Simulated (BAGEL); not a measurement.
# AlCl3 (aluminium trichloride (monomer)): RI-MP2/6-311+G(d,p) (density fitting with cc-pvqz-jkfit)

Aim: the energy change on altering one bond length of AlCl3 (aluminium trichloride (monomer)) at RI-MP2/6-311+G** (density fitting with cc-pvqz-jkfit), from 2 runs. 

Program for the calculation: BAGEL 1.2.2.

2 further runs of the same task are left out: 2 set aside as unsound or not needed.

## Step 1: Starting point

AlCl3 has 4 atoms, charge 0, and is taken as a singlet. SMILES: `Cl[Al](Cl)Cl`. The coordinates come from a PBE0-D4/def2-TZVP relaxation.

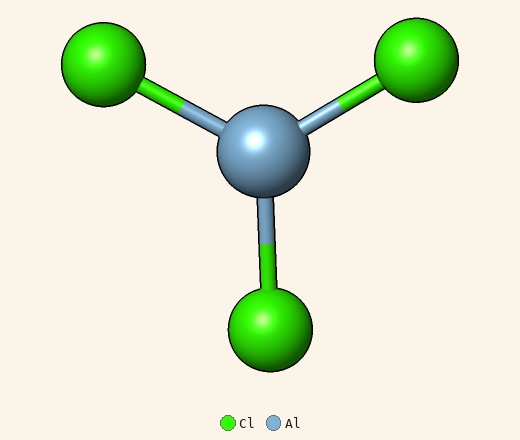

Viewed from a chosen angle; chlorine green, aluminium light blue.

## Step 2: The energy at RI-MP2/6-311+G(d,p) (density fitting with cc-pvqz-jkfit)

Contents of mp2.json:

```json
{ "bagel": [

{
  "title": "molecule",
  "basis": "6-311+gss.json",
  "df_basis": "cc-pvqz-jkfit",
  "angstrom": true,
  "geometry": [
    { "atom": "Cl", "xyz": [   -1.135050,   -0.108440,    1.726210 ] },
    { "atom": "Al", "xyz": [    0.000010,    0.000000,   -0.000020 ] },
    { "atom": "Cl", "xyz": [    1.741960,   -1.104030,   -0.163630 ] },
    { "atom": "Cl", "xyz": [   -0.606920,    1.212480,   -1.562570 ] }
  ]
},
{ "title": "hf", "charge": 0 },
{ "title": "mp2", "charge": 0, "ncore": 20 }

]}
```

The basis set 6-311+G** is read from a file made from the Basis Set Exchange's data (not shown).

Started as:

```sh
BAGEL_NUM_THREADS=1 BAGEL mp2.json > mp2.out
```

The program printed:

```text
* using 1 threads per process

  ===============================================================
  ===============================================================

  *** Geometry ***

  { "atom" : "Cl", "xyz" : [     -2.144934,     -0.204922,      3.262064 ] },
  { "atom" : "Al", "xyz" : [      0.000019,      0.000000,     -0.000038 ] },
  { "atom" : "Cl", "xyz" : [      3.291827,     -2.086314,     -0.309216 ] },
  { "atom" : "Cl", "xyz" : [     -1.146913,      2.291255,     -2.952829 ] },

  Number of auxiliary basis functions:      592

  Since a DF basis is specified, we compute 2- and 3-index integrals:
    o Being stored without compression. Storage requirement is 0.068 GB

  Number of basis functions:      120
  Number of electrons      :       64

    * METHOD: MOLECULE                             0.44

  *** RHF ***

  === Nuclear Repulsion ===
   297.6239892621

      * DIIS with orbital gradients will be used.

  === RHF iteration (6-311+gss.json) ===
      0      -1620.56875139          0.01042802           0.33
      1      -1620.65786185          0.00468351           0.24
      2      -1620.67123599          0.00073002           0.21
      3      -1620.67183206          0.00018471           0.23
      4      -1620.67186407          0.00002658           0.23
      5      -1620.67186497          0.00000573           0.25
      6      -1620.67186502          0.00000080           0.24
      7      -1620.67186502          0.00000018           0.23
      8      -1620.67186502          0.00000005           0.22
      9      -1620.67186502          0.00000001           0.23
     10      -1620.67186502          0.00000000           0.48
    * SCF iteration converged.

    * Permanent dipole moment:
           (   -0.000027,     0.000007,     0.000049) a.u.

    * METHOD: HF                                   3.28

  *** RHF ***

  === Nuclear Repulsion ===
   297.6239892621

      * DIIS with orbital gradients will be used.

  === RHF iteration (6-311+gss.json) ===
      0      -1620.67186502          0.00000000           0.20
    * SCF iteration converged.

    * Permanent dipole moment:
           (   -0.000027,     0.000007,     0.000049) a.u.

  === DF-MP2 calculation ===

    * freezing 20 orbitals
    * 3-index integral transformation done
    * assembly done

      MP2 correlation energy:   -0.4582119493      0.08

      MP2 total energy:       -1621.1300769707

    * METHOD: MP2                                  0.54

  ===============================================================
```

Run time: 5.1 s. Hardware: 1 thread of AMD EPYC 7R43 (Zen 3), shared host; peak memory 0.21 GiB.

## Step 3: The distorted shape

Contents of input.json:

```json
{ "bagel" : [

{
  "title" : "molecule",
  "basis" : "6-311+gss.json",
  "df_basis" : "cc-pvqz-jkfit",
  "angstrom" : "true",
  "geometry" : [
    { "atom" : "Cl", "xyz" : [      -1.305289,      -0.124704,       1.985115 ] },
    { "atom" : "Al", "xyz" : [       0.000010,       0.000000,      -0.000020 ] },
    { "atom" : "Cl", "xyz" : [       1.741960,      -1.104030,      -0.163630 ] },
    { "atom" : "Cl", "xyz" : [      -0.606920,       1.212480,      -1.562570 ] }
  ]
},

{
  "title" : "hf"
},

{
  "title" : "mp2",
  "ncore" : 20
}

]}
```

The basis set 6-311+G** is read from a file made from the Basis Set Exchange's data (not shown).

Started as:

```sh
BAGEL_NUM_THREADS=1 BAGEL input.json > input.out
```

The program printed:

```text
* using 1 threads per process

  ===============================================================
  ===============================================================

  *** Geometry ***

  { "atom" : "Cl", "xyz" : [     -2.466639,     -0.235656,      3.751324 ] },
  { "atom" : "Al", "xyz" : [      0.000019,      0.000000,     -0.000038 ] },
  { "atom" : "Cl", "xyz" : [      3.291827,     -2.086314,     -0.309216 ] },
  { "atom" : "Cl", "xyz" : [     -1.146913,      2.291255,     -2.952829 ] },

  Number of auxiliary basis functions:      592

  Since a DF basis is specified, we compute 2- and 3-index integrals:
    o Being stored without compression. Storage requirement is 0.068 GB

  Number of basis functions:      120
  Number of electrons      :       64

    * METHOD: MOLECULE                             0.42

  *** RHF ***

  === Nuclear Repulsion ===
   284.2324219286

      * DIIS with orbital gradients will be used.

  === RHF iteration (6-311+gss.json) ===
      0      -1620.53473640          0.01112550           0.24
      1      -1620.63118988          0.00533018           0.18
      2      -1620.64945936          0.00074856           0.18
      3      -1620.65015712          0.00018811           0.18
      4      -1620.65019605          0.00003216           0.19
      5      -1620.65019767          0.00000902           0.19
      6      -1620.65019783          0.00000226           0.22
      7      -1620.65019784          0.00000085           0.20
      8      -1620.65019784          0.00000022           0.19
      9      -1620.65019784          0.00000005           0.19
     10      -1620.65019784          0.00000002           0.19
     11      -1620.65019784          0.00000000           0.19
    * SCF iteration converged.

    * Permanent dipole moment:
           (   -0.343512,    -0.032809,     0.522432) a.u.

    * METHOD: HF                                   2.66

  *** RHF ***

  === Nuclear Repulsion ===
   284.2324219286

      * DIIS with orbital gradients will be used.

  === RHF iteration (6-311+gss.json) ===
      0      -1620.65019784          0.00000000           0.18
    * SCF iteration converged.

    * Permanent dipole moment:
           (   -0.343512,    -0.032809,     0.522431) a.u.

  === DF-MP2 calculation ===

    * freezing 20 orbitals
    * 3-index integral transformation done
    * assembly done

      MP2 correlation energy:   -0.4577140773      0.08

      MP2 total energy:       -1621.1079119199

    * METHOD: MP2                                  0.46

  ===============================================================
```

It took 4.2 s on 1 thread of AMD EPYC 7R43 (Zen 3), shared host; peak memory 0.21 GiB.

## Step 4: Outcome

Level: RI-MP2/6-311+G** (density fitting with cc-pvqz-jkfit), 20 core orbitals frozen.

| quantity | value |
| --- | --- |
| first shape: total energy | -1621.13008 Eh |
| first shape: correlation energy (20 core orbitals frozen) | -458.2 mEh |
| distorted shape: total energy | -1621.10791 Eh |
| distorted shape: correlation energy (20 core orbitals frozen) | -457.7 mEh |
| energy change with the Cl1–Al2 bond stretched from 2.069 to 2.379 Å | 0.603 eV |

With the Cl1–Al2 bond stretched from 2.069 to 2.379 Å the energy rises by 0.60 eV (58.2 kJ/mol). The first shape isn't relaxed at this level, so the change isn't measured from a minimum.
